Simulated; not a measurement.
**C$_{3}$H$_{2}$Al (SMILES [CH2-]C#[C][Al]) (charge −1): density, localisation and related maps**

Input

```
crystal:
  periodic: [false, false, false]
  atoms:
    - {symbol: C, position_ang: [-2.430759, -0.656546, -0.045047]}
    - {symbol: C, position_ang: [-1.289111, -1.023844, -0.667239]}
    - {symbol: C, position_ang: [-0.211319, -1.370623, -1.254704]}
    - {symbol: Al, position_ang: [1.360406, -1.876812, -2.111532]}
    - {symbol: H, position_ang: [-3.381460, -1.149761, -0.266617]}
    - {symbol: H, position_ang: [-2.438611, 0.145084, 0.698938]}
basis:
  gaussian: {orbitals: def2-TZVPD}
total_charge: -1
hamiltonian: {xc: {name: PBE0}}
output: {forces: true, orbitals: {seedname: orbitals}}
```

Launched as:

```sh
dft run input.yaml --threads 1 --pin off --max-ram 2610MiB --events-out events.jsonl --progress --plain --runs-dir runs
```

Geometry: PBE0-D3(BJ)/def2-SVPD.

Theory: isolated molecule in a Gaussian basis; Kohn-Sham density functional theory, functional PBE0.

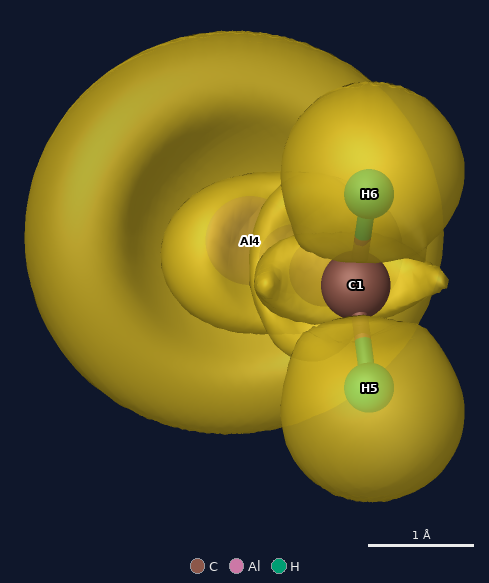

Figure 1. Isosurface of the electron localisation function at 0.8 (yellow), seen at an oblique angle. Only the valence region is drawn (cores and ρ < 0.01 e/Å³ removed).

### Where are the electrons localised?

The surface consists of two regions between bonded C–C atoms (shared pairs), two regions around hydrogen nuclei, one lobe of the valence shell of C pointing towards Al (polar bonds) and one lobe on Al, pointing away from the bonds (lone pairs). Along the contacts the grid gives the following. C–C (1.28 Å): the ELF peaks at about 0.90 between the atoms (a short, multiple covalent bond). C–Al (1.86 Å): the ELF peaks at about 0.95 between the atoms: a polar covalent bond.

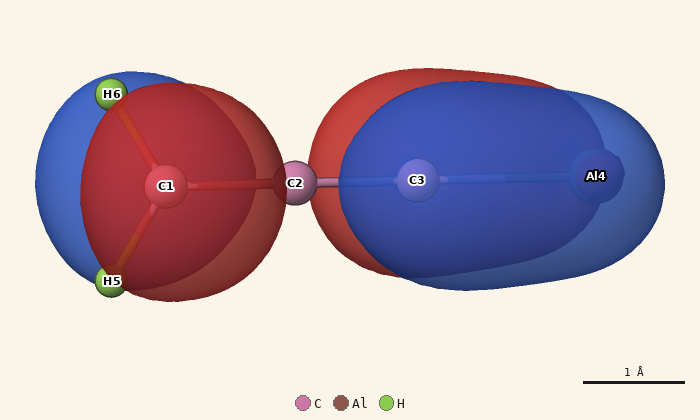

Figure 2. The HOMO at ±0.1 Å⁻³ᐟ² (red and blue are the two phases), seen at a tilt.

### Describe this orbital and give its energy.

It lies mainly on C1 (about 30 %), C3 (about 30 %), Al4 (about 20 %) and C2 (about 10 %); it changes sign across the molecular plane (π type); π-bonding across C3–Al4; π-antibonding (a node) across C2–C3. Its energy is −0.12 eV.

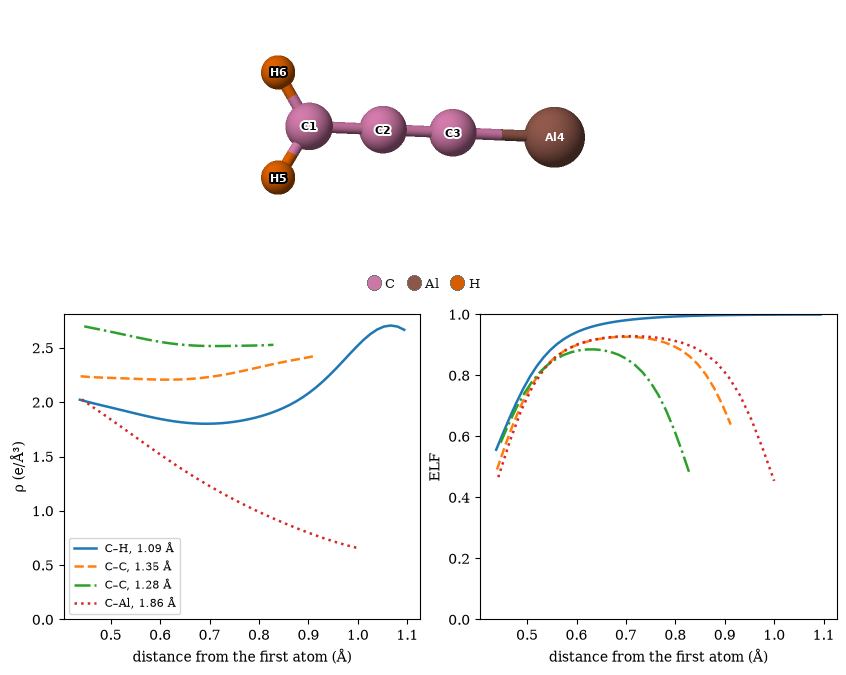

Figure 3. Electron density and electron localisation function along straight lines between neighbouring atoms. The curves leave out the atomic cores. The structure is drawn too.

### What can be read from the curves?

C–H (1.09 Å): the density is about 1.9 e/Å³ at the midpoint; the ELF climbs to about 1 towards the hydrogen, as it does in any bond to H (a covalent bond by its length).
C–C (1.35 Å): ρ at the midpoint is about 2.2 e/Å³; the ELF peaks at about 0.95 between the atoms, as expected for localised, covalent bonding.
C–C (1.28 Å): ρ at the midpoint is about 2.5 e/Å³; the ELF peaks at about 0.90 between the atoms: a multiple bond.
C–Al (1.86 Å): the density is about 0.75 e/Å³ at the midpoint; the ELF peaks at about 0.95 between the atoms (a polar covalent bond).

The run behind this (6 atoms in its input) took 7.2 s of wall time on one thread of Arm Neoverse V1. The host was shared with other jobs. The program was a development build.
